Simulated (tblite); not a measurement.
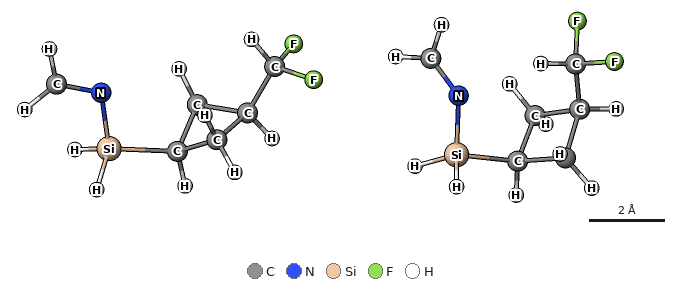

Two geometries of C6H11F2NSi, drawn at one scale. One is the start of a relaxation, the other its converged end. Style: ball-and-stick. Shown at a tilt.

Computed with GFN2-xTB geometry optimisation, gas phase (tblite 0.8.0). 

**Which geometry has the lower energy?**

The right one is the relaxed one. The energy falls by 0.505 eV in 205 geometry steps. The largest moves after the best rigid fit, 1.85 Å, are those of F and H atoms. Largest moves by element: F 1.85 Å, H 1.83 Å, C 1.21 Å, N 0.49 Å, Si 0.38 Å. Among the contacts that change: C–N 1.303 → 1.248 Å, H–Si 1.485 → 1.461 Å, C–C 1.563 → 1.542 Å, C–H 1.102 → 1.088 Å. Among the angles between lasting bonds that change: C–N–Si 115.6° → 134.6°, N–Si–H 108.4° → 117.4°, N–Si–H 108.0° → 102.8°. Among other motions, torsion angles change about N–Si by about 55°, C–C by about 35°, C–C by about 35°.

Time and hardware: the GFN2-xTB geometry optimisation behind this (21 atoms in its input) took 2 s (wall time) on one thread of Arm Neoverse V1, with a peak memory of 0.18 GiB. The host was shared with other jobs, which can slow a run.
